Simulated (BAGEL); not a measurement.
# One shape, several levels: doublet [P2H3F2]2+

We compute a comparison of 3 runs (ROHF/6-31G*, ROHF/cc-pVDZ, UHF/cc-pVDZ) of doublet [P2H3F2]2+. 

Program for the calculation: BAGEL 1.2.2.

1 further run of the same task is left out (it didn't finish).

**1. The structure to begin with**

The species is [P2H3F2]2+ (7 atoms), meant as a doublet with charge +2. SMILES of the parent species: `F[PH+](F)P`. The shape is that of a GFN2-xTB optimisation. This is one conformer, not always the lowest. That shape belongs to the parent species and isn't relaxed for this state.

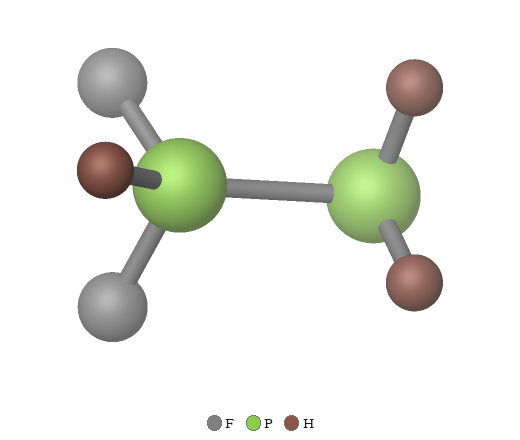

Viewed from a chosen angle; fluorine grey, phosphorus green, hydrogen brown.

**2. A single-point energy at ROHF/6-31G(d) (density fitting with qzvpp-jkfit, spherical functions) (run 1)**

The input, hf.json:

```json
{ "bagel" : [

{
  "title" : "molecule",
  "basis" : "6-31gs.json",
  "df_basis" : "qzvpp-jkfit",
  "angstrom" : true,
  "geometry" : [
    { "atom" : "F", "xyz" : [      -0.183070,      -1.087060,       1.572570 ] },
    { "atom" : "P", "xyz" : [       0.488390,      -0.343800,       0.365870 ] },
    { "atom" : "F", "xyz" : [       0.968820,      -1.592860,      -0.451790 ] },
    { "atom" : "P", "xyz" : [      -1.215030,       0.426790,      -0.797130 ] },
    { "atom" : "H", "xyz" : [       1.711390,      -0.041610,       0.985950 ] },
    { "atom" : "H", "xyz" : [      -1.384590,       1.544050,       0.041320 ] },
    { "atom" : "H", "xyz" : [      -0.385920,       1.094490,      -1.716800 ] }
  ]
},

{ "title" : "rohf", "charge" : 2, "nopen" : 1 },

{ "title" : "print", "file" : "orbitals.molden", "orbitals" : true }

]}
```

The basis set 6-31G* is read from a file made from the Basis Set Exchange's data (not shown).

Started as:

```console
$ BAGEL_NUM_THREADS=1 BAGEL hf.json > hf.out
```

Standard output:

```text
* using 1 threads per process

  ===============================================================
  ===============================================================

  *** Geometry ***

  { "atom" : "F", "xyz" : [     -0.345952,     -2.054246,      2.971727 ] },
  { "atom" : "P", "xyz" : [      0.922923,     -0.649688,      0.691394 ] },
  { "atom" : "F", "xyz" : [      1.830804,     -3.010069,     -0.853759 ] },
  { "atom" : "P", "xyz" : [     -2.296074,      0.806516,     -1.506357 ] },
  { "atom" : "H", "xyz" : [      3.234058,     -0.078632,      1.863175 ] },
  { "atom" : "H", "xyz" : [     -2.616496,      2.917832,      0.078083 ] },
  { "atom" : "H", "xyz" : [     -0.729283,      2.068286,     -3.244282 ] },

  Number of auxiliary basis functions:      464

  Since a DF basis is specified, we compute 2- and 3-index integrals:
    o Being stored without compression. Storage requirement is 0.018 GB

  Number of basis functions:       70
  Number of electrons      :       51

    * METHOD: MOLECULE                             0.17

  *** Open-shell HF ***

  === Nuclear Repulsion ===
   246.1517074520

      * DIIS with orbital gradients will be used.

  === ROHF iteration (6-31gs.json) ===
      0       -880.89661647          0.05129588           0.09
      1       -881.09474122          0.03484965           0.08
      2       -881.15895233          0.02276717           0.08
      3       -881.20506681          0.00163283           0.08
      4       -881.20609942          0.00060350           0.08
      5       -881.20636302          0.00024564           0.08
      6       -881.20643538          0.00007868           0.08
      7       -881.20646420          0.00003819           0.08
      8       -881.20646882          0.00001253           0.08
      9       -881.20646879          0.00000357           0.08
     10       -881.20646872          0.00000130           0.08
     11       -881.20646872          0.00000051           0.08
     12       -881.20646870          0.00000015           0.08
     13       -881.20646869          0.00000005           0.08
     14       -881.20646869          0.00000002           0.08
     15       -881.20646869          0.00000001           0.08
     16       -881.20646869          0.00000001           0.08
    * SCF iteration converged.

    * S^2 (ROHF) is 0.7500

    * Permanent dipole moment:
           (    1.047406,    -2.961116,     1.337448) a.u.

    * METHOD: ROHF                                 1.52

    * METHOD: PRINT                                0.01

  ===============================================================
```

It took 1.8 s on 1 thread of Arm Neoverse V2, shared host; peak memory 0.099 GiB.

**3. A single-point energy at ROHF/cc-pVDZ (density fitting with qzvpp-jkfit) (run 2)**

The input, job.json:

```json
{ "bagel": [

{
  "title": "molecule",
  "basis": "cc-pvdz.json",
  "df_basis": "qzvpp-jkfit",
  "angstrom": true,
  "geometry": [
    { "atom": "F", "xyz": [   -0.183070,   -1.087060,    1.572570 ] },
    { "atom": "P", "xyz": [    0.488390,   -0.343800,    0.365870 ] },
    { "atom": "F", "xyz": [    0.968820,   -1.592860,   -0.451790 ] },
    { "atom": "P", "xyz": [   -1.215030,    0.426790,   -0.797130 ] },
    { "atom": "H", "xyz": [    1.711390,   -0.041610,    0.985950 ] },
    { "atom": "H", "xyz": [   -1.384590,    1.544050,    0.041320 ] },
    { "atom": "H", "xyz": [   -0.385920,    1.094490,   -1.716800 ] }
  ]
},
{
  "title": "rohf",
  "charge": 2,
  "nopen": 1
},
{
  "title": "print",
  "file": "orbitals.molden",
  "orbitals": true
}

]}
```

The basis set cc-pVDZ is read from a file made from the Basis Set Exchange's data (not shown).

Started as:

```console
$ BAGEL_NUM_THREADS=1 BAGEL job.json > job.out
```

Standard output:

```text
* using 1 threads per process

  ===============================================================
  ===============================================================

  *** Geometry ***

  { "atom" : "F", "xyz" : [     -0.345952,     -2.054246,      2.971727 ] },
  { "atom" : "P", "xyz" : [      0.922923,     -0.649688,      0.691394 ] },
  { "atom" : "F", "xyz" : [      1.830804,     -3.010069,     -0.853759 ] },
  { "atom" : "P", "xyz" : [     -2.296074,      0.806516,     -1.506357 ] },
  { "atom" : "H", "xyz" : [      3.234058,     -0.078632,      1.863175 ] },
  { "atom" : "H", "xyz" : [     -2.616496,      2.917832,      0.078083 ] },
  { "atom" : "H", "xyz" : [     -0.729283,      2.068286,     -3.244282 ] },

  Number of auxiliary basis functions:      464

  Since a DF basis is specified, we compute 2- and 3-index integrals:
    o Being stored without compression. Storage requirement is 0.023 GB

  Number of basis functions:       79
  Number of electrons      :       51

    * METHOD: MOLECULE                             0.17

  *** Open-shell HF ***

  === Nuclear Repulsion ===
   246.1517074520

      * DIIS with orbital gradients will be used.

  === ROHF iteration (cc-pvdz.json) ===
      0       -880.87016529          0.04530679           0.10
      1       -881.10930914          0.02833365           0.10
      2       -881.18601721          0.01760466           0.10
      3       -881.24283400          0.00167695           0.10
      4       -881.24392340          0.00067109           0.10
      5       -881.24421621          0.00028496           0.10
      6       -881.24430066          0.00008853           0.10
      7       -881.24433997          0.00004088           0.10
      8       -881.24434663          0.00001640           0.10
      9       -881.24434667          0.00000454           0.10
     10       -881.24434641          0.00000212           0.10
     11       -881.24434647          0.00000074           0.10
     12       -881.24434641          0.00000021           0.10
     13       -881.24434641          0.00000008           0.10
     14       -881.24434641          0.00000003           0.10
     15       -881.24434641          0.00000002           0.10
     16       -881.24434641          0.00000001           0.10
     17       -881.24434641          0.00000000           0.10
    * SCF iteration converged.

    * S^2 (ROHF) is 0.7500

    * Permanent dipole moment:
           (    1.046389,    -3.041681,     1.357445) a.u.

    * METHOD: ROHF                                 1.88

    * METHOD: PRINT                                0.01

  ===============================================================
```

Run time: 2.2 s. Hardware: 1 thread of Arm Neoverse V2, shared host; peak memory 0.11 GiB.

**4. A single-point energy at UHF/cc-pVDZ (density fitting with qzvpp-jkfit) (run 3)**

The input, job.json:

```json
{ "bagel": [

{
  "title": "molecule",
  "basis": "cc-pvdz.json",
  "df_basis": "qzvpp-jkfit",
  "angstrom": true,
  "geometry": [
    { "atom": "F", "xyz": [      -0.183070,      -1.087060,       1.572570 ] },
    { "atom": "P", "xyz": [       0.488390,      -0.343800,       0.365870 ] },
    { "atom": "F", "xyz": [       0.968820,      -1.592860,      -0.451790 ] },
    { "atom": "P", "xyz": [      -1.215030,       0.426790,      -0.797130 ] },
    { "atom": "H", "xyz": [       1.711390,      -0.041610,       0.985950 ] },
    { "atom": "H", "xyz": [      -1.384590,       1.544050,       0.041320 ] },
    { "atom": "H", "xyz": [      -0.385920,       1.094490,      -1.716800 ] }
  ]
},

{
  "title": "uhf",
  "charge": 2,
  "nopen": 1
},

{
  "title": "print",
  "file": "orbitals.molden",
  "orbitals": true
}

]}
```

The basis set cc-pVDZ is read from a file made from the Basis Set Exchange's data (not shown).

Started as:

```console
$ BAGEL_NUM_THREADS=1 BAGEL job.json > job.out
```

Standard output:

```text
* using 1 threads per process

  ===============================================================
  ===============================================================

  *** Geometry ***

  { "atom" : "F", "xyz" : [     -0.345952,     -2.054246,      2.971727 ] },
  { "atom" : "P", "xyz" : [      0.922923,     -0.649688,      0.691394 ] },
  { "atom" : "F", "xyz" : [      1.830804,     -3.010069,     -0.853759 ] },
  { "atom" : "P", "xyz" : [     -2.296074,      0.806516,     -1.506357 ] },
  { "atom" : "H", "xyz" : [      3.234058,     -0.078632,      1.863175 ] },
  { "atom" : "H", "xyz" : [     -2.616496,      2.917832,      0.078083 ] },
  { "atom" : "H", "xyz" : [     -0.729283,      2.068286,     -3.244282 ] },

  Number of auxiliary basis functions:      464

  Since a DF basis is specified, we compute 2- and 3-index integrals:
    o Being stored without compression. Storage requirement is 0.023 GB

  Number of basis functions:       79
  Number of electrons      :       51

    * METHOD: MOLECULE                             0.17

  *** Open-shell HF ***

  === Nuclear Repulsion ===
   246.1517074520

      * DIIS with orbital gradients will be used.

  === UHF iteration (cc-pvdz.json) ===
      0       -880.87016529          0.04530679           0.10
      1       -881.11220314          0.02832764           0.10
      2       -881.18883478          0.01757188           0.10
      3       -881.24533361          0.00154840           0.10
      4       -881.24626733          0.00055652           0.10
      5       -881.24644235          0.00024239           0.10
      6       -881.24651331          0.00010927           0.10
      7       -881.24653934          0.00005679           0.10
      8       -881.24655176          0.00002064           0.10
      9       -881.24655447          0.00000758           0.10
     10       -881.24655495          0.00000446           0.10
     11       -881.24655511          0.00000287           0.10
     12       -881.24655522          0.00000151           0.10
     13       -881.24655524          0.00000070           0.10
     14       -881.24655524          0.00000035           0.10
     15       -881.24655524          0.00000022           0.10
     16       -881.24655524          0.00000014           0.10
     17       -881.24655525          0.00000009           0.10
     18       -881.24655525          0.00000006           0.10
     19       -881.24655525          0.00000005           0.10
     20       -881.24655525          0.00000003           0.10
     21       -881.24655525          0.00000001           0.10
     22       -881.24655525          0.00000001           0.10
    * SCF iteration converged.

    * S^2 (UHF) is 0.7556

    * Permanent dipole moment:
           (    1.043751,    -3.042686,     1.356206) a.u.

    * METHOD: UHF                                  2.36

    * METHOD: PRINT                                0.01

  ===============================================================
```

Run time: 2.7 s. Hardware: 1 thread of Arm Neoverse V2, shared host; peak memory 0.11 GiB.

**5. The series**

| run | level | energy (Eh) | ⟨S²⟩ | wall time |
| --- | --- | --- | --- | --- |
| 1 | ROHF/6-31G* (density fitting with qzvpp-jkfit, spherical functions) | -881.206469 | 0.750 | 1.8 s |
| 2 | ROHF/cc-pVDZ (density fitting with qzvpp-jkfit) | -881.244346 | 0.750 | 2.2 s |
| 3 | UHF/cc-pVDZ (density fitting with qzvpp-jkfit) | -881.246555 | 0.756 | 2.7 s |

**6. Summary of results**

| quantity | value |
| --- | --- |
| run 3: total energy | -881.24656 Eh |
| run 3: ⟨S²⟩ | 0.756 |

What this shows: Over the runs the total energy spans 1.091 eV. All runs together took 6.7 s, the longest 2.7 s.
